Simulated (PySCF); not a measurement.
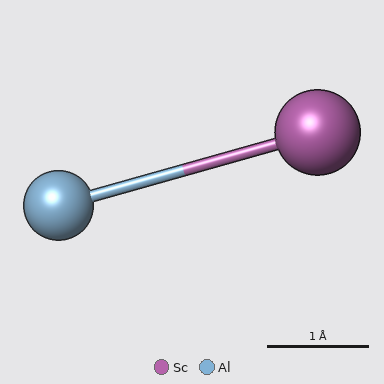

A diatomic species, drawn at its r2SCAN/def2-TZVPP (UKS) bond length. The species is neutral and a spin triplet. Singly occupied orbitals: π↑↑. Program: PySCF 2.14.0; Sc def2-TZVPP, Al def2-TZVPP; non-relativistic.

Give the equilibrium distance, the harmonic wavenumber and the dissociation energy to ground-configuration atoms with LC-wPBE/def2-TZVPP (UKS); r2SCAN/def2-TZVPP (UKS); revPBE/def2-TZVPP (UKS).

The species is AlSc.

```tsv
level	r_e (Å)	ω_e (cm⁻¹)	D_e (eV)
LC-wPBE/def2-TZVPP (UKS)	2.648	309	1.10
r2SCAN/def2-TZVPP (UKS)	2.712	274	1.58
revPBE/def2-TZVPP (UKS)	2.752	256	1.57
```

The determinant isn't a pure spin state (⟨S²⟩ up to 2.68).
